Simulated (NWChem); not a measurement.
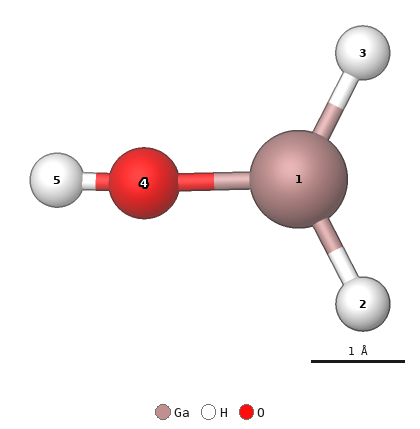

Fig. 1: The input geometry (ball-and-stick view, seen on its broad side; atoms are numbered from 1 in the order of the input). Sticks mark near contacts. Bond lengths as drawn: Ga–H 1.54 Å, Ga–O 1.68 Å and H–O 0.95 Å.

Run report: GaH₃O, excited-state calculation (part 1 of 4)

The run: excited-state calculation of GaH₃O (GaH2(OH)). Method and program: EOM-CCSD/LANL2DZ, RHF, core potentials lanl2dz ecp (NWChem 7.3.0).

The geometry comes from this level: GFN2-xTB.

**Input**
```
start nw
title "GaH3O"
memory 2200 mb

geometry units angstroms noautoz
   Ga    0.293780    0.490920   -0.110630
   H     1.826770    0.378040   -0.207030
   H    -0.531820    1.781830   -0.280820
   O    -0.535280   -0.937360    0.210110
   H    -1.053450   -1.713430    0.388370
end

basis spherical
   * library "lanl2dz ecp"
end

ecp
   Ga library "lanl2dz ecp"
end

scf
   singlet
   rhf
   maxiter 60
end

tce
   scf
   ccsd
   freeze core 1
   maxiter 100
   nroots 3
   dipole
end

task tce energy
```

Run as:
```bash
nwchem nw.nw > nw.out
```

**The program's output**
```
Northwest Computational Chemistry Package (NWChem) 7.3.0
             --------------------------------------------------------

           Job information
           ---------------

    nwchem branch   = 7.3.0
    use scalapack   = T
    input           = nw.nw
    prefix          = nw.
    data base       = ./nw.db
    status          = startup
    nproc           =        1

           Memory information
           ------------------

    heap     =     72089600 doubles =      550.0 Mbytes
    stack    =     72089597 doubles =      550.0 Mbytes
    global   =    144179200 doubles =     1100.0 Mbytes (distinct from heap & stack)
    total    =    288358397 doubles =     2200.0 Mbytes
    verify   = yes
    hardfail = no

           Directory information
           ---------------------

  0 permanent = .
  0 scratch   = .

                                NWChem Input Module
                                -------------------

                                       GaH3O
                                       -----

 Scaling coordinates for geometry "geometry" by  1.889725989
 (inverse scale =  0.529177249)

 CS  symmetry detected

                             Geometry "geometry" -> ""
                             -------------------------

 Output coordinates in angstroms (scale by  1.889725989 to convert to a.u.)

  No.       Tag          Charge          X              Y              Z
 ---- ---------------- ---------- -------------- -------------- --------------
    1 Ga                  31.0000     0.00006854     0.34975172     0.00000000
    2 H                    1.0000     1.38132689     1.03108755     0.00000000
    3 H                    1.0000    -1.36415174     1.06803552     0.00000000
    4 O                    8.0000     0.00411222    -1.33256277     0.00000000
    5 H                    1.0000    -0.05219765    -2.28092421     0.00000000

      Atomic Mass
      -----------

      Ga                68.925700
      H                  1.007825
      O                 15.994910

 Effective nuclear repulsion energy (a.u.)     113.5570058190

            Nuclear Dipole moment (a.u.)
            ----------------------------
        X                 Y               Z
 ---------------- ---------------- ----------------
     0.0000000000     0.0000000000     0.0000000000

      Symmetry information
      --------------------

 Group name             Cs
 Group number              2
 Group order               2
 No. of unique centers     5

      Symmetry unique atoms

     1    2    3    4    5

            XYZ format geometry
            -------------------
     5
 geometry
 Ga                    0.00006854     0.34975172     0.00000000
 H                     1.38132689     1.03108755     0.00000000
 H                    -1.36415174     1.06803552     0.00000000
 O                     0.00411222    -1.33256277     0.00000000
 H                    -0.05219765    -2.28092421     0.00000000

 ==============================================================================
                                internuclear distances
 ------------------------------------------------------------------------------
       center one      |      center two      | atomic units |  angstroms
 ------------------------------------------------------------------------------
    2 H                |   1 Ga               |     2.91048  |     1.54016
    3 H                |   1 Ga               |     2.91351  |     1.54176
    4 O                |   1 Ga               |     3.17912  |     1.68232
    5 H                |   4 O                |     1.79530  |     0.95003
 ------------------------------------------------------------------------------
                         number of included internuclear distances:          4
 ==============================================================================

 ==============================================================================
                                 internuclear angles
 ------------------------------------------------------------------------------
        center 1       |       center 2       |       center 3       |  degrees
 ------------------------------------------------------------------------------
    2 H                |   1 Ga               |   3 H                |   125.98
    2 H                |   1 Ga               |   4 O                |   116.12
    3 H                |   1 Ga               |   4 O                |   117.91
    1 Ga               |   4 O                |   5 H                |   176.46
 ------------------------------------------------------------------------------
                            number of included internuclear angles:          4
 ==============================================================================

 Summary of "ao basis" -> "" (spherical)
 ------------------------------------------------------------------------------
       Tag                 Description            Shells   Functions and Types
 ---------------- ------------------------------  ------  ---------------------
 *                        lanl2dz ecp                 on all atoms

                 ECP       "ecp basis" -> "" (cartesian)
                -----
  [basis functions not shown]

                      Basis "ao basis" -> "ao basis" (spherical)
                      -----
  [basis functions not shown]

 Summary of "ao basis" -> "ao basis" (spherical)
 ------------------------------------------------------------------------------
       Tag                 Description            Shells   Functions and Types
 ---------------- ------------------------------  ------  ---------------------
 Ga                       lanl2dz ecp                4        8   2s2p
 H                        lanl2dz ecp                2        2   2s
 O                        lanl2dz ecp                5        9   3s2p

                                 NWChem SCF Module
                                 -----------------

                                       GaH3O

  ao basis        = "ao basis"
  functions       =    23
  atoms           =     5
  closed shells   =     7
  open shells     =     0
  charge          =   0.00
  wavefunction    = RHF
  input vectors   = atomic
  output vectors  = ./nw.movecs
  use symmetry    = T
  symmetry adapt  = T

 Summary of "ao basis" -> "ao basis" (spherical)
 ------------------------------------------------------------------------------
       Tag                 Description            Shells   Functions and Types
 ---------------- ------------------------------  ------  ---------------------
 Ga                       lanl2dz ecp                4        8   2s2p
 H                        lanl2dz ecp                2        2   2s
 O                        lanl2dz ecp                5        9   3s2p

      Symmetry analysis of basis
      --------------------------

        a'         19
        a"          4

 Forming initial guess at       0.1s

      Superposition of Atomic Density Guess
      -------------------------------------

 Sum of atomic energies:         -78.48685466

      Non-variational initial energy
      ------------------------------

 Total energy =     -78.191425
 1-e energy   =    -142.721422
 2-e energy   =      46.294767
 HOMO         =      -0.348587
 LUMO         =       0.009103

      Symmetry analysis of molecular orbitals - initial
      -------------------------------------------------

  Numbering of irreducible representations:

     1 a'          2 a"

  Orbital symmetries:

     1 a'          2 a'          3 a'          4 a'          5 a'
     6 a"          7 a'          8 a"          9 a'         10 a'
    11 a'         12 a'         13 a"         14 a'         15 a'
    16 a"         17 a'

 Starting SCF solution at       0.1s

 ----------------------------------------------
         Quadratically convergent ROHF

 Convergence threshold     :          1.000E-04
 Maximum no. of iterations :           60
 Final Fock-matrix accuracy:          1.000E-07
 ----------------------------------------------

              iter       energy          gnorm     gmax       time
             ----- ------------------- --------- --------- --------
                 1      -78.5263926960  9.97D-01  4.31D-01      0.1
                 2      -78.5800957009  1.86D-01  6.99D-02      0.2
                 3      -78.5844638400  8.80D-03  3.32D-03      0.3
                 4      -78.5844747234  2.92D-05  9.73D-06      0.4

       Final RHF  results
       ------------------

         Total SCF energy =    -78.584474723383
      One-electron energy =   -144.757956698470
      Two-electron energy =     47.938251988422
 Nuclear repulsion energy =     18.235229986664

        Time for solution =      0.3s

       Symmetry analysis of molecular orbitals - final
       -----------------------------------------------

  Numbering of irreducible representations:

     1 a'          2 a"

  Orbital symmetries:

     1 a'          2 a'          3 a'          4 a'          5 a'
     6 a"          7 a'          8 a"          9 a'         10 a'
    11 a'         12 a'         13 a"         14 a'         15 a'
    16 a"         17 a'

             Final eigenvalues
             -----------------

              1
    1  -20.5083
    2   -1.2830
    3   -0.7165
    4   -0.5328
    5   -0.5054
    6   -0.4818
    7   -0.4129
    8    0.0626
    9    0.1401
   10    0.2082
   11    0.2086
   12    0.3026
   13    0.3509
   14    0.4535
   15    0.4789
   16    0.9334
   17    1.0011

                       ROHF Final Molecular Orbital Analysis
                       -------------------------------------

 Vector    2  Occ=2.000000D+00  E=-1.283049D+00  Symmetry=a'
              MO Center= -7.2D-03, -1.4D+00,  4.9D-18, r^2= 5.3D-01
   Bfn.  Coefficient  Atom+Function         Bfn.  Coefficient  Atom+Function
  ----- ------------  ---------------      ----- ------------  ---------------
    14      0.489741  4 O  s                 15      0.480959  4 O  s
    13     -0.234107  4 O  s

 Vector    3  Occ=2.000000D+00  E=-7.164686D-01  Symmetry=a'
              MO Center= -1.1D-03, -1.2D+00, -4.9D-17, r^2= 1.3D+00
   Bfn.  Coefficient  Atom+Function         Bfn.  Coefficient  Atom+Function
  ----- ------------  ---------------      ----- ------------  ---------------
    17      0.549205  4 O  py                20      0.254524  4 O  py
    22     -0.242704  5 H  s

 Vector    4  Occ=2.000000D+00  E=-5.327842D-01  Symmetry=a'
              MO Center= -7.4D-02,  7.5D-01, -4.6D-17, r^2= 2.5D+00
   Bfn.  Coefficient  Atom+Function         Bfn.  Coefficient  Atom+Function
  ----- ------------  ---------------      ----- ------------  ---------------
     2      0.344600  1 Ga s                 12      0.230769  3 H  s
    10      0.215071  2 H  s                 17     -0.212007  4 O  py
     4      0.201173  1 Ga py                11      0.196863  3 H  s
     9      0.180186  2 H  s

 Vector    5  Occ=2.000000D+00  E=-5.054148D-01  Symmetry=a'
              MO Center=  8.5D-02, -8.3D-01, -2.2D-17, r^2= 1.8D+00
   Bfn.  Coefficient  Atom+Function         Bfn.  Coefficient  Atom+Function
  ----- ------------  ---------------      ----- ------------  ---------------
    16      0.601959  4 O  px                19      0.335504  4 O  px
     3      0.194133  1 Ga px

 Vector    6  Occ=2.000000D+00  E=-4.817943D-01  Symmetry=a"
              MO Center=  4.0D-03, -1.3D+00, -9.5D-17, r^2= 8.1D-01
   Bfn.  Coefficient  Atom+Function         Bfn.  Coefficient  Atom+Function
  ----- ------------  ---------------      ----- ------------  ---------------
    18      0.678098  4 O  pz                21      0.422687  4 O  pz

 Vector    7  Occ=2.000000D+00  E=-4.128725D-01  Symmetry=a'
              MO Center=  8.8D-03,  4.0D-01, -8.9D-19, r^2= 3.1D+00
   Bfn.  Coefficient  Atom+Function         Bfn.  Coefficient  Atom+Function
  ----- ------------  ---------------      ----- ------------  ---------------
    16      0.356875  4 O  px                12      0.324086  3 H  s
    10     -0.320473  2 H  s                 19      0.262494  4 O  px
     3     -0.247492  1 Ga px                 9     -0.208000  2 H  s
    11      0.207816  3 H  s

 Vector    8  Occ=0.000000D+00  E= 6.260557D-02  Symmetry=a"
              MO Center= -1.2D-04,  4.3D-01, -1.5D-15, r^2= 5.0D+00
   Bfn.  Coefficient  Atom+Function         Bfn.  Coefficient  Atom+Function
  ----- ------------  ---------------      ----- ------------  ---------------
     8      0.867323  1 Ga pz                 5      0.260999  1 Ga pz
    21     -0.249736  4 O  pz                18     -0.176576  4 O  pz

 Vector    9  Occ=0.000000D+00  E= 1.400677D-01  Symmetry=a'
              MO Center= -2.9D-02,  2.3D-01,  6.1D-16, r^2= 6.7D+00
   Bfn.  Coefficient  Atom+Function         Bfn.  Coefficient  Atom+Function
  ----- ------------  ---------------      ----- ------------  ---------------
     7      1.172982  1 Ga py                15      0.673965  4 O  s
     2     -0.315294  1 Ga s

 Vector   10  Occ=0.000000D+00  E= 2.082152D-01  Symmetry=a'
              MO Center= -4.7D-03,  8.2D-01,  1.1D-15, r^2= 4.0D+00
   Bfn.  Coefficient  Atom+Function         Bfn.  Coefficient  Atom+Function
  ----- ------------  ---------------      ----- ------------  ---------------
     2      1.401592  1 Ga s                 12     -1.133847  3 H  s
    10     -0.757418  2 H  s                  7      0.524934  1 Ga py
     6     -0.430303  1 Ga px                15     -0.327191  4 O  s
    23      0.294396  5 H  s                  1      0.187274  1 Ga s

 Vector   11  Occ=0.000000D+00  E= 2.085819D-01  Symmetry=a'
              MO Center=  2.4D-02,  9.2D-02,  1.5D-16, r^2= 7.9D+00
   Bfn.  Coefficient  Atom+Function         Bfn.  Coefficient  Atom+Function
  ----- ------------  ---------------      ----- ------------  ---------------
     6      1.598141  1 Ga px                10     -0.941892  2 H  s
    12      0.424215  3 H  s                  2      0.404035  1 Ga s
     3     -0.225502  1 Ga px                19     -0.215256  4 O  px

 Vector   12  Occ=0.000000D+00  E= 3.026402D-01  Symmetry=a'
              MO Center= -7.5D-02, -2.1D+00, -9.2D-17, r^2= 3.5D+00
   Bfn.  Coefficient  Atom+Function         Bfn.  Coefficient  Atom+Function
  ----- ------------  ---------------      ----- ------------  ---------------
    23      2.081941  5 H  s                 20      1.056294  4 O  py
     2     -0.870773  1 Ga s                 15     -0.792064  4 O  s
     7      0.489983  1 Ga py                17      0.310347  4 O  py
    12      0.248624  3 H  s                 10      0.205045  2 H  s

 Vector   13  Occ=0.000000D+00  E= 3.509203D-01  Symmetry=a"
              MO Center=  1.4D-04,  3.2D-01,  2.4D-16, r^2= 4.6D+00
   Bfn.  Coefficient  Atom+Function         Bfn.  Coefficient  Atom+Function
  ----- ------------  ---------------      ----- ------------  ---------------
     5      1.278327  1 Ga pz                 8     -0.991123  1 Ga pz

 Vector   14  Occ=0.000000D+00  E= 4.534902D-01  Symmetry=a'
              MO Center=  5.7D-02,  5.4D-01, -3.0D-17, r^2= 3.1D+00
   Bfn.  Coefficient  Atom+Function         Bfn.  Coefficient  Atom+Function
  ----- ------------  ---------------      ----- ------------  ---------------
     3      1.459976  1 Ga px                10     -0.977522  2 H  s
    12      0.929054  3 H  s                 16     -0.221373  4 O  px
     4      0.159664  1 Ga py
```

Run time: the NWChem run behind this (5 atoms in its input) needed 27 s (wall time) on one thread of Intel Xeon Platinum 8259CL (Skylake/Cascade Lake). The host was shared, so the time is rough.
